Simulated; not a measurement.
**Si3P2: a trial structure relaxed**

Aim: relax a trial structure of Si3P2 and see where it ends.

Computed with an electronic-structure code (DFT PBE, scalar-relativistic, plane waves, PAW, unless a step's input says otherwise).

### 1 Starting point

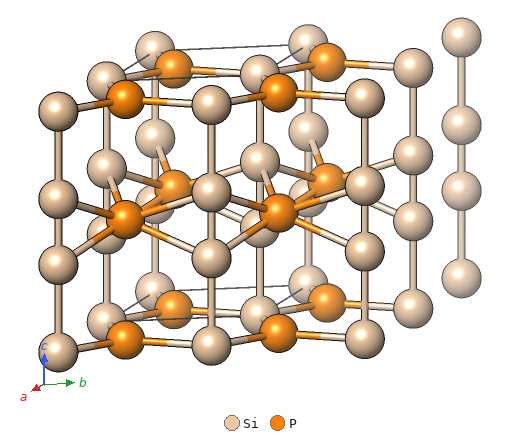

The starting structure, seen slightly off an axis (silicon light orange, phosphorus orange). 2×2×1 cells are drawn. Atoms on the faces are drawn again on the opposite ones.

Structure file:

```
CELL_PARAMETERS angstrom
3.96933 0.00000 0.00000
-1.98466 3.43754 0.00000
0.00000 0.00000 6.22828
ATOMIC_POSITIONS crystal
Si 0.00000 0.00000 0.36326
Si 0.00000 0.00000 0.63674
Si 0.00000 0.00000 0.00000
P 0.66667 0.33333 0.50000
P 0.66667 0.33333 0.00000
```

Recipe of the guess: random cell by space group and Wyckoff sites (P-6m2, No. 187). Its size is a rough estimate.

### 2 The guess as it stands, on a coarse mesh

Contents of input.yaml:

```yaml
crystal:
  lattice:
    - [3.96932915, 0.0, 0.0]
    - [-1.98466458, 3.43753988, 0.0]
    - [0.0, 0.0, 6.22828429]
  atoms:
    - { symbol: Si, position: [0.0, 0.0, 0.36325903] }
    - { symbol: Si, position: [0.0, 0.0, 0.63674097] }
    - { symbol: Si, position: [0.0, 0.0, 0.0] }
    - { symbol: P, position: [0.66666667, 0.33333333, 0.5] }
    - { symbol: P, position: [0.66666667, 0.33333333, 0.0] }
basis:
  ecutwfc: 420
kpoints:
  mp_grid: { grid: [6, 6, 4] }
hamiltonian:
  xc: pbe
scf:
  occupations: { method: gaussian, width: 0.1 }
  lower_state_search: "off"
output:
  forces: true
  stress: true
  eigenvalues: true
```

Launch:

```sh
$ dft run input.yaml --threads 1 --pin off --max-ram 2560MiB --backend cpu --events-out ev --progress --plain --runs-dir out
```

Log, shortened:

```text
[...]
SCF converged after 7 iterations
Free energy (F): -3410.872887 eV
[...]
E sigma→0 (E₀):  -3410.863872 eV
Entropy (-TS):   -0.018030 eV (-3.606 meV/atom)
Fermi energy:    8.531139 eV
[...]
--- Forces (eV/Å), atoms counted from 1 ---
  atom   1  Si    -0.00000000    -0.00000000   -19.37031036
  atom   2  Si     0.00000000    -0.00000000    19.37031036
  atom   3  Si    -0.00000000     0.00000000    -0.00000000
  atom   4  P      0.00000000     0.00000000    -0.00000000
  atom   5  P      0.00000000    -0.00000000    -0.00000000
[...]
--- Stress (GPa, compression-positive) ---
        7.215496       0.000000       0.000000
       -0.000000       7.215496       0.000000
        0.000000       0.000000      82.137692
  P = ⅓ Tr σ = 32.1896 GPa (321.896 kbar)
--- Band table (eV; the first three rows and the last of 21) ---
  k-point 0: bands = ["-6.5948", "-4.2705", "-0.3331", "3.0754", "3.5437", "3.5437", "5.1327", "5.3478", "5.3478", "7.3106", "8.2533", "8.2533", "8.9139", "10.0766", "10.4742", "10.4742"]
[...]
```

Run time: 1.1 s. Hardware: 1 thread of AMD EPYC 9R45 (Zen 5), shared host; peak memory 0.36 GiB.

From the probe: pressure 32.2 GPa, largest force 19.37 eV/Å, gap on this mesh none (metal). A guess like this is first relaxed loosely on the coarse mesh.

### 3 Coarse relaxation

input.yaml: that of step 2 with these lines changed.

```diff
@@ -24 +24,6 @@
   eigenvalues: true
+relax:
+  adjacent_minimum: "off"
+  f_tol: 0.04
+  max_steps: 70
+  cell: { stress_tol: 0.4 }
```

Launch:

```sh
$ dft run input.yaml --threads 1 --pin off --max-ram 2560MiB --backend cpu --events-out ev --progress --plain --runs-dir out
```

Log:

```text
Warning: RAYON_NUM_THREADS=1 ignored (pool sized by the plan → 1); use --threads N
Engine: dft, x86_64-unknown-linux-gnu
Pseudopotentials: kind: paw
Pseudopotential: Si, paw, valence charge 4, recommended cutoff 420 eV (normal), Si.paw
Pseudopotential: P, paw, valence charge 5, recommended cutoff 420 eV (normal), P.paw
Functional definition: PBE
  parameter kappa = 0.804
  parameter beta = 0.06672455060314922
  exchange = pbe_x(kappa = kappa, mu = beta*pi^2/3)
  correlation = pbe_c(beta = beta)
Crystal: 5 atoms, lattice volume = 84.983 Å³
Basis set: ecut = 420 eV, 1701 PW (Γ), exchange–correlation on 54×54×90 points (8 copies of the dense FFT grid, shifted against one another)
Bands: 16, of which v1, the nominal top of the filled ones, is band 11 counted from 1 (10 counted from 0)
Symmetry: 12 space group operations
Space group: P-6m2 (ITA 187), of the structure as read, at distance tolerance 4.4e-5 Å
k-points: 21 of 144 (time reversal used)
Non-local potential: Si, projectors of the file, l = 0: 2, l = 1: 2, l = 2: 2
Non-local potential: P, projectors of the file, l = 0: 2, l = 1: 2, l = 2: 2
PAW form: soft (Blöchl's): semilocal exchange-correlation on the pseudo side does not see the compensation charge
PAW one-centre angular grid: Si, 110 points (default); XC on 64 Gauss nodes
PAW one-centre angular grid: P, 110 points (default); XC on 64 Gauss nodes
Initial density: superposition of atomic densities (neutral atoms: chi_scale 0, normalization atom), corrected by the library's trained network
Initial wavefunctions: pseudopotential atomic-orbital guess
Functional: x = pbe(κ = 0.804, μ = 0.2195149727645171), c = pbe(β = 0.06672455060314922)
SCF iter   1: F=—  HF=-3410.880681 eV  |F-HF|=—  |Δ(HF+E_count)|=         —  Δρ=6.69e-3  dr2=5.23e-2  ethr=1.77e-3  ⟨swp⟩=7.6  Hψ=2459  notcnv=0
preconditioner: auto → Kerker (q_TF=auto, 2.178 Å⁻¹)  [metal: Δε(μ)=0.034 eV  Ē_g=8.406 eV  σ=0.100 eV  W_gap=0.19  n_scr=22 (ndim 8)  ℏωp=18.9 eV  f_vac=0.000  D(μ)=4.09/eV (n_scr^D=34)]
SCF iter   2: F=—  HF=-3410.874349 eV  |F-HF|=—  |Δ(HF+E_count)|=   6.33e-3  Δρ=3.41e-3  dr2=1.04e-2  ethr=2.38e-4  ⟨swp⟩=1.1  Hψ=507  notcnv=0
SCF iter   3: F=—  HF=-3410.872886 eV  |F-HF|=—  |Δ(HF+E_count)|=   1.46e-3  Δρ=8.27e-4  dr2=1.01e-3  ethr=4.71e-5  ⟨swp⟩=2.4  Hψ=532  notcnv=0
SCF iter   4: F=—  HF=-3410.872861 eV  |F-HF|=—  |Δ(HF+E_count)|=   2.52e-5  Δρ=2.52e-4  dr2=1.23e-4  ethr=4.57e-6  ⟨swp⟩=2.1  Hψ=508  notcnv=0
SCF iter   5: F=—  HF=-3410.872886 eV  |F-HF|=—  |Δ(HF+E_count)|=   2.50e-5  Δρ=7.89e-5  dr2=1.39e-5  ethr=5.60e-7  ⟨swp⟩=2.5  Hψ=528  notcnv=0
SCF iter   6: F=—  HF=-3410.872887 eV  |F-HF|=—  |Δ(HF+E_count)|=   1.20e-6  Δρ=2.10e-5  dr2=3.76e-7  ethr=6.32e-8  ⟨swp⟩=2.2  Hψ=531  notcnv=0
SCF iter   7: F=-3410.872887 eV  HF=-3410.872887 eV  |F-HF|=9.64e-9  |Δ(HF+E_count)|=   4.75e-7  Δρ=3.44e-6  dr2=1.25e-8  ethr=4.55e-10  ⟨swp⟩=9.8  Hψ=1983  notcnv=0
SCF 1 converged in 7 iterations: F = -3410.872887 eV  dr2 = 1.25e-8
relax step   1: F+E_penalty+E_count = -3410.87288734 eV  Δ(F+E_penalty+E_count) = +0.000e0 eV  max|allowed force component| = 1.937e1 eV/Å  Δτ_max = 0.0000 Å  P = +32.190 GPa  Ω = 84.983 Å³  (7 SCF iters, dr2 threshold 1.00e-7 eV, accepted)
Crystal: 5 atoms, lattice volume = 89.839 Å³
Basis set: ecut = 420 eV, 1761 PW (Γ), exchange–correlation on 54×54×90 points (8 copies of the dense FFT grid, shifted against one another)
Initial density: handed on by an earlier stage of this run
Initial wavefunctions: those handed on with the density
SCF iter   1: F=—  HF=-3414.759032 eV  |F-HF|=—  |Δ(HF+E_count)|=         —  Δρ=2.04e-2  dr2=6.92e-1  ethr=3.10e-3  ⟨swp⟩=7.6  Hψ=2110  notcnv=0
preconditioner: auto → Kerker (q_TF=auto, 2.158 Å⁻¹)  [metal: Δε(μ)=0.008 eV  Ē_g=8.120 eV  σ=0.100 eV  W_gap=0.05  n_scr=22 (ndim 8)  ℏωp=18.4 eV  f_vac=0.000  D(μ)=4.21/eV (n_scr^D=36)]
SCF iter   2: F=—  HF=-3414.609799 eV  |F-HF|=—  |Δ(HF+E_count)|=   1.49e-1  Δρ=8.14e-3  dr2=8.84e-2  ethr=3.10e-3  ⟨swp⟩=1.5  Hψ=521  notcnv=0  defer=2
SCF iter   3: F=—  HF=-3414.586572 eV  |F-HF|=—  |Δ(HF+E_count)|=   2.32e-2  Δρ=1.45e-3  dr2=2.11e-3  ethr=4.02e-4  ⟨swp⟩=2.7  Hψ=607  notcnv=0  defer=7
SCF iter   4: F=—  HF=-3414.586165 eV  |F-HF|=—  |Δ(HF+E_count)|=   4.08e-4  Δρ=4.04e-4  dr2=1.58e-4  ethr=9.60e-6  ⟨swp⟩=2.7  Hψ=578  notcnv=0  defer=7
SCF iter   5: F=—  HF=-3414.586085 eV  |F-HF|=—  |Δ(HF+E_count)|=   7.92e-5  Δρ=1.01e-4  dr2=1.44e-5  ethr=7.19e-7  ⟨swp⟩=2.4  Hψ=553  notcnv=0  defer=7
SCF iter   6: F=—  HF=-3414.586089 eV  |F-HF|=—  |Δ(HF+E_count)|=   3.99e-6  Δρ=3.35e-5  dr2=2.12e-6  ethr=6.54e-8  ⟨swp⟩=2.4  Hψ=539  notcnv=0  defer=7
SCF iter   7: F=-3414.586090 eV  HF=-3414.586090 eV  |F-HF|=7.11e-9  |Δ(HF+E_count)|=   9.86e-7  Δρ=8.22e-6  dr2=9.42e-8  ethr=2.27e-9  ⟨swp⟩=9.1  Hψ=1854  notcnv=0
SCF 2 converged in 7 iterations: F = -3414.586090 eV  dr2 = 9.42e-8
relax step   2: F+E_penalty+E_count = -3414.58609035 eV  Δ(F+E_penalty+E_count) = -3.713e0 eV  max|allowed force component| = 3.661e0 eV/Å  Δτ_max = 0.1021 Å  P = +13.771 GPa  Ω = 89.839 Å³  energy of the carried Pulay correction = -8.296e-4 eV  (7 SCF iters, dr2 threshold 5.00e-7 eV, accepted)
Crystal: 5 atoms, lattice volume = 94.144 Å³
Basis set: ecut = 420 eV, 1847 PW (Γ), exchange–correlation on 54×54×90 points (8 copies of the dense FFT grid, shifted against one another)
iter 1 solved again at ethr=8.73e-4 eV; its pass at ethr=3.10e-3 eV (dr2=1.92e-1 eV) is discarded
SCF iter   1: F=—  HF=-3415.413248 eV  |F-HF|=—  |Δ(HF+E_count)|=         —  Δρ=1.07e-2  dr2=1.86e-1  ethr=8.73e-4  ⟨swp⟩=1.7  Hψ=2531  notcnv=0
preconditioner: auto → Kerker (q_TF=auto, 2.141 Å⁻¹)  [metal: Δε(μ)=0.079 eV  Ē_g=7.920 eV  σ=0.100 eV  W_gap=0.42  n_scr=22 (ndim 8)  ℏωp=18.0 eV  f_vac=0.000  D(μ)=4.16/eV (n_scr^D=36)]
SCF iter   2: F=—  HF=-3415.371038 eV  |F-HF|=—  |Δ(HF+E_count)|=   4.22e-2  Δρ=4.89e-3  dr2=3.24e-2  ethr=8.47e-4  ⟨swp⟩=2.0  Hψ=401  notcnv=0
preconditioner: auto → Resta (q_TF=auto, 2.141 Å⁻¹)  ε∞=6.1  [insulator: Δε(μ)=0.134 eV  Ē_g=7.921 eV  σ=0.100 eV  W_gap=0.65  n_scr=22 (ndim 8)  ℏωp=18.0 eV  f_vac=0.000  D(μ)=3.16/eV (n_scr^D=22)  ε∞_Penn≈6.1]
SCF iter   3: F=—  HF=-3415.361320 eV  |F-HF|=—  |Δ(HF+E_count)|=   9.72e-3  Δρ=7.66e-4  dr2=1.95e-3  ethr=1.47e-4  ⟨swp⟩=2.5  Hψ=542  notcnv=0
SCF iter   4: F=—  HF=-3415.361015 eV  |F-HF|=—  |Δ(HF+E_count)|=   3.05e-4  Δρ=2.75e-4  dr2=1.02e-4  ethr=8.84e-6  ⟨swp⟩=2.2  Hψ=473  notcnv=0  defer=1
SCF iter   5: F=—  HF=-3415.360958 eV  |F-HF|=—  |Δ(HF+E_count)|=   5.70e-5  Δρ=9.16e-5  dr2=1.41e-5  ethr=4.63e-7  ⟨swp⟩=2.5  Hψ=571  notcnv=0  defer=1
SCF iter   6: F=—  HF=-3415.360963 eV  |F-HF|=—  |Δ(HF+E_count)|=   5.06e-6  Δρ=2.50e-5  dr2=9.75e-7  ethr=6.42e-8  ⟨swp⟩=2.5  Hψ=562  notcnv=0  defer=1
SCF iter   7: F=-3415.360963 eV  HF=-3415.360963 eV  |F-HF|=1.75e-8  |Δ(HF+E_count)|=   8.63e-7  Δρ=6.54e-6  dr2=9.79e-8  ethr=2.27e-9  ⟨swp⟩=8.1  Hψ=1784  notcnv=0
SCF 3 converged in 7 iterations: F = -3415.360963 eV  dr2 = 9.79e-8
relax step   3: F+E_penalty+E_count = -3415.36096346 eV  Δ(F+E_penalty+E_count) = -7.749e-1 eV  max|allowed force component| = 1.555e0 eV/Å  Δτ_max = 0.0226 Å  P = +6.171 GPa  Ω = 94.144 Å³  energy of the carried Pulay correction = -1.528e-3 eV  (7 SCF iters, dr2 threshold 5.00e-7 eV, accepted)
[... from here on, the SCF cycles and remarks between the steps are left out ...]
relax step   4: F+E_penalty+E_count = -3415.81285748 eV  Δ(F+E_penalty+E_count) = -4.519e-1 eV  max|allowed force component| = 1.391e0 eV/Å  Δτ_max = 0.0116 Å  P = +2.431 GPa  Ω = 94.359 Å³  energy of the carried Pulay correction = -1.562e-3 eV  (7 SCF iters, dr2 threshold 5.00e-7 eV, accepted)
relax step   5: F+E_penalty+E_count = -3416.07996278 eV  Δ(F+E_penalty+E_count) = -2.671e-1 eV  max|allowed force component| = 5.686e-1 eV/Å  Δτ_max = 0.0402 Å  P = +4.068 GPa  Ω = 90.364 Å³  energy of the carried Pulay correction = -9.165e-4 eV  (6 SCF iters, dr2 threshold 5.00e-7 eV, accepted)
relax step   6: F+E_penalty+E_count = -3416.14669608 eV  Δ(F+E_penalty+E_count) = -6.673e-2 eV  max|allowed force component| = 2.536e-2 eV/Å  Δτ_max = 0.0173 Å  P = +1.750 GPa  Ω = 92.446 Å³  energy of the carried Pulay correction = -1.256e-3 eV  (5 SCF iters, dr2 threshold 5.00e-7 eV, accepted)
relax step   7: F+E_penalty+E_count = -3416.15877828 eV  Δ(F+E_penalty+E_count) = -1.208e-2 eV  max|allowed force component| = 5.834e-3 eV/Å  Δτ_max = 0.0025 Å  P = -0.045 GPa  Ω = 94.657 Å³  energy of the carried Pulay correction = -1.609e-3 eV  (5 SCF iters, dr2 threshold 5.00e-7 eV, accepted)
relax step   8: F+E_penalty+E_count = -3416.18941028 eV  Δ(F+E_penalty+E_count) = -3.063e-2 eV  max|allowed force component| = 2.227e-3 eV/Å  Δτ_max = 0.0000 Å  P = +0.253 GPa  Ω = 94.657 Å³  stress off target by 1.08e0 GPa  SCF on the basis re-selected at this cell (its energy is not comparable with the rows above)  (5 SCF iters)
relax step   9: F+E_penalty+E_count = -3416.19288141 eV  Δ(F+E_penalty+E_count) = -3.471e-3 eV  max|allowed force component| = 6.053e-2 eV/Å  Δτ_max = 0.0024 Å  P = +0.019 GPa  Ω = 95.022 Å³  energy of the carried Pulay correction = -4.114e-5 eV  (5 SCF iters, dr2 threshold 5.00e-7 eV, accepted)
relax step  10: F+E_penalty+E_count = -3416.19366860 eV  Δ(F+E_penalty+E_count) = -7.872e-4 eV  max|allowed force component| = 4.282e-2 eV/Å  Δτ_max = 0.0028 Å  P = -0.018 GPa  Ω = 95.063 Å³  energy of the carried Pulay correction = -4.189e-5 eV  (5 SCF iters, dr2 threshold 2.29e-7 eV, accepted)
relax step  11: F+E_penalty+E_count = -3416.19387401 eV  Δ(F+E_penalty+E_count) = -2.054e-4 eV  max|allowed force component| = 7.785e-4 eV/Å  Δτ_max = 0.0039 Å  P = +0.002 GPa  Ω = 94.990 Å³  energy of the carried Pulay correction = -3.104e-5 eV  (4 SCF iters, dr2 threshold 1.15e-7 eV, accepted)
iter 1 solved again at ethr=1.05e-6 eV; its pass at ethr=3.10e-3 eV (dr2=2.32e-4 eV) is discarded
SCF iter   1: F=—  HF=-3416.193958 eV  |F-HF|=—  |Δ(HF+E_count)|=         —  Δρ=1.32e-5  dr2=8.85e-8  ethr=1.05e-6  ⟨swp⟩=3.3  Hψ=3351  notcnv=0
eigensolver tolerance schedule: the retry pair's looser diagonalisation over-reported the residual by 2620.61 of it (diagonalisation noise at 8.21 of the residual, at the tolerance the schedule requests for it); recorded, not acted on — ethr = c·dr2/N_el stays at c = 1.0e-1
preconditioner: auto → Resta (q_TF=auto, 2.138 Å⁻¹)  ε∞=6.0  [insulator: Δε(μ)=0.151 eV  Ē_g=7.985 eV  σ=0.100 eV  W_gap=0.50  n_scr=22 (ndim 8)  ℏωp=17.9 eV  f_vac=0.000  D(μ)=1.90/eV (n_scr^D=4)  ε∞_Penn≈6.0]
SCF iter   2: F=—  HF=-3416.193932 eV  |F-HF|=—  |Δ(HF+E_count)|=   2.58e-5  Δρ=7.33e-6  dr2=3.56e-8  ethr=4.02e-10  ⟨swp⟩=3.4  Hψ=726  notcnv=0
SCF iter   3: F=—  HF=-3416.193932 eV  |F-HF|=—  |Δ(HF+E_count)|=   7.17e-8  Δρ=2.11e-6  dr2=1.49e-8  ethr=1.62e-10  ⟨swp⟩=2.9  Hψ=588  notcnv=0
SCF iter   4: F=-3416.193932 eV  HF=-3416.193932 eV  |F-HF|=3.67e-10  |Δ(HF+E_count)|=  2.25e-10  Δρ=1.14e-6  dr2=1.05e-9  ethr=1.45e-11  ⟨swp⟩=5.9  Hψ=1920  notcnv=0
SCF 12 converged in 4 iterations: F = -3416.193932 eV  dr2 = 1.05e-9
relax step  12: F+E_penalty+E_count = -3416.19393246 eV  Δ(F+E_penalty+E_count) = -5.845e-5 eV  max|allowed force component| = 7.794e-4 eV/Å  Δτ_max = 0.0000 Å  P = +0.002 GPa  Ω = 94.990 Å³  stress off target by 4.70e-3 GPa  SCF on the basis re-selected at this cell (its energy is not comparable with the rows above)  (4 SCF iters)
basis re-selected at this cell: Δ(F+E_penalty+E_count) = -5.845e-5 eV, ΔP = +0.000 GPa vs the last step (what re-selecting the basis moved, of the pressure what is left beyond the Pulay correction that the steps carried, after the strain that the cell walked since its last selection, with what the two solves' SCF thresholds leave and, on support functions, any second-order correction that the steps lacked; it is no measure of the basis error at this ecutwfc). This SCF's stress stands 4.70e-3 GPa from its target on what of the cell is left free (relax.cell.stress_tol is 4.00e-1 GPa) and its largest allowed force component is 7.79e-4 eV/Å (relax.f_tol is 4.00e-2 eV/Å): within both
SCF converged after 4 iterations
Free energy (F): -3416.193932 eV
Harris-Foulkes:  -3416.193932 eV  (|F-HF|=3.67e-10)
Internal energy: -3416.184445 eV  (E = F + TS)
E sigma→0 (E₀):  -3416.189189 eV
Entropy (-TS):   -0.009488 eV (-1.898 meV/atom)
Fermi energy:    7.532600 eV
--- Per-component energies (eV) ---
  E_band       = 30.059477
  E_kinetic    = 259.658787
  E_local      = -202.162592  (includes V_loc(G=0)·N_el)
  E_nonlocal   = 144.499691
  E_hartree    = 55.008117
  E_xc         = -288.109136
  E_vxc        = -261.095750  (∫ρ·V_xc dr)
  E_paw        = -2675.246938  (= ΣΔE_a)
  E_vpaw       = -20.856991  (= ΣTr[D̂ρ^β])
  E_aug_tail   = 0.000027  (compensation charges beyond the density's cutoff)
  E_ewald      = -709.832401
  E_smearing   = -0.009488  (= −TS)
  E_closure    = 0.000000  (closes the sum)
  Σ components = -3416.193932   (vs F -3416.193932, Δ=0.00e0)
--- Forces (eV/Å), atoms counted from 1 ---
  atom   1  Si    -0.00000000    -0.00000000     0.00077941
  atom   2  Si     0.00000000    -0.00000000    -0.00077941
  atom   3  Si    -0.00000000     0.00000000    -0.00000000
  atom   4  P      0.00000000    -0.00000000     0.00000000
  atom   5  P      0.00000000    -0.00000000    -0.00000000
  max |Σ_I F_I| component: 7.89e-16 eV/Å
--- Stress (GPa, compression-positive) ---
        0.004705      -0.000000      -0.000000
       -0.000000       0.004705       0.000000
       -0.000000       0.000000      -0.004049
  P = ⅓ Tr σ = 0.0018 GPa (0.018 kbar)
--- Band table (eV; the first three rows and the last of 21) ---
  k-point 0: bands = ["-6.8868", "-5.9127", "-1.5942", "3.0584", "3.3883", "3.6394", "3.6394", "4.9361", "4.9361", "6.1168", "7.2139", "8.5257", "8.5257", "8.7150", "9.6776", "9.6776"]
  k-point 1: bands = ["-6.8070", "-6.0589", "-1.1928", "1.6065", "3.6575", "3.6575", "4.5806", "4.8943", "4.8943", "5.9249", "7.6795", "8.5854", "8.5854", "8.9897", "9.3611", "9.3611"]
  k-point 2: bands = ["-6.6865", "-6.2412", "-0.4832", "0.5017", "3.6765", "3.6765", "4.8521", "4.8521", "5.3823", "5.4067", "8.5031", "8.6691", "8.6691", "9.1843", "9.1843", "9.2407"]
  k-point 20: bands = ["-4.1052", "-3.6035", "-2.6948", "-2.3291", "0.7446", "1.5504", "2.5870", "3.0766", "3.3836", "4.7966", "6.6480", "8.7468", "9.8224", "10.9694", "11.0322", "11.7238"]
--- Relaxed structure (10 steps of the walk, 10 accepted, 2 SCFs on fresh bases) ---
  F+E_penalty+E_count = -3416.19393246 eV   max|allowed force component| = 7.794e-4 eV/Å   (the final SCF, on the basis selected at the relaxed cell)
  cell:  # Å, volume = 94.9900 Å³
    - [3.7807275748080187, 2.7495881958855884e-9, 1.3553589502712614e-17]
    - [-1.8903637897852221, 3.2742061231972817, -6.776794759892757e-18]
    - [2.1266971163478884e-17, -3.120534043760809e-33, 7.673554574002167]
  atoms:
    - { symbol: Si, position: [4.34969281868805e-17, 7.401487010822708e-18, 0.331848075402172] }
    - { symbol: Si, position: [4.5320913865850077e-17, 7.401487009290975e-18, 0.6681519245978278] }
    - { symbol: Si, position: [4.440892102636529e-17, 7.401487010056841e-18, -3.1334616716932146e-34] }
    - { symbol: P, position: [0.6666666666666665, 0.3333333333333333, 0.5] }
    - { symbol: P, position: [0.6666666666666665, 0.3333333333333333, 1.925929944387236e-34] }
```

Wall time 15 s (1 thread of AMD EPYC 9R45 (Zen 5), shared host); peak memory 0.39 GiB.

Step by step:

| step | E - E(step 1) (eV/cell) | largest force component (eV/Å) | pressure (GPa) | volume (Å³) |
| --- | --- | --- | --- | --- |
| 1 | 0.0000 | 19.3703 | 32.19 | 84.98 |
| 2 | -3.7132 | 3.6605 | 13.77 | 89.84 |
| 3 | -4.4881 | 1.5552 | 6.17 | 94.14 |
| 4 | -4.9400 | 1.3912 | 2.43 | 94.36 |
| 5 | -5.2071 | 0.5686 | 4.07 | 90.36 |
| 6 | -5.2738 | 0.0254 | 1.75 | 92.45 |
| 7 | -5.2859 | 0.0058 | -0.04 | 94.66 |
| 8 | -5.3165 | 0.0022 | 0.25 | 94.66 |
| 9 | -5.3200 | 0.0605 | 0.02 | 95.02 |
| 10 | -5.3208 | 0.0428 | -0.02 | 95.06 |
| 11 | -5.3210 | 0.0008 | 0.00 | 94.99 |
| 12 | -5.3210 | 0.0008 | 0.00 | 94.99 |

Step 1 is the start. Steps 8, 12 each repeat the geometry before them on a plane-wave basis chosen anew, so the energy can jump there without any move.

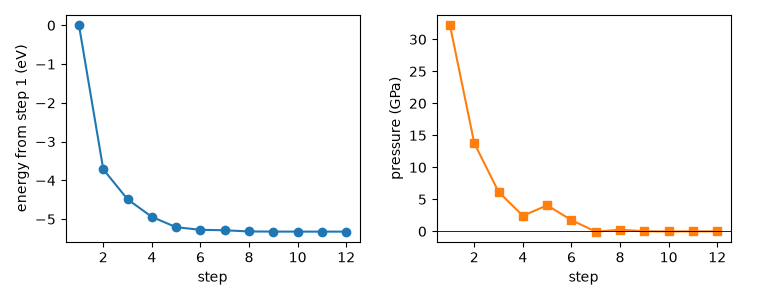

Energy and pressure along the relaxation.

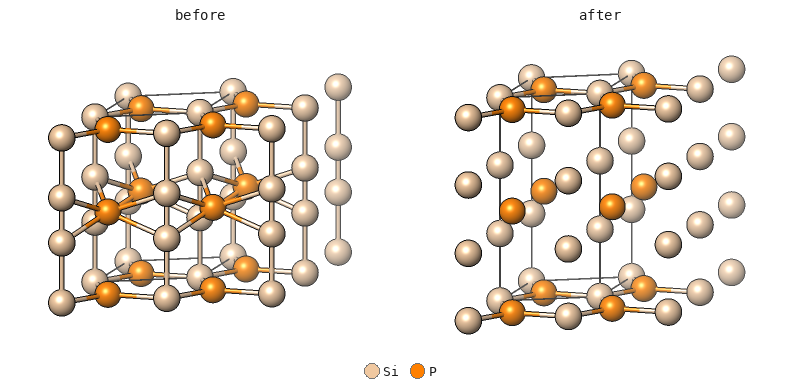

Before and after, at one scale.

|  | before | after | change |
| --- | --- | --- | --- |
| a (Å) | 3.969 | 3.781 | -4.8 % |
| b (Å) | 3.969 | 3.781 | -4.8 % |
| c (Å) | 6.228 | 7.674 | +23.2 % |
| volume (Å³/atom) | 17.00 | 19.00 | +11.8 % |
| shortest distance (Å) | 1.703 | 2.183 | +28.1 % |
| space group (0.01 Å) | P-6m2 | P-6m2 | same |

Forces and stress were held to the start's 12 operations: a distortion of lower symmetry was not tested.

[end of part 1 of 3]
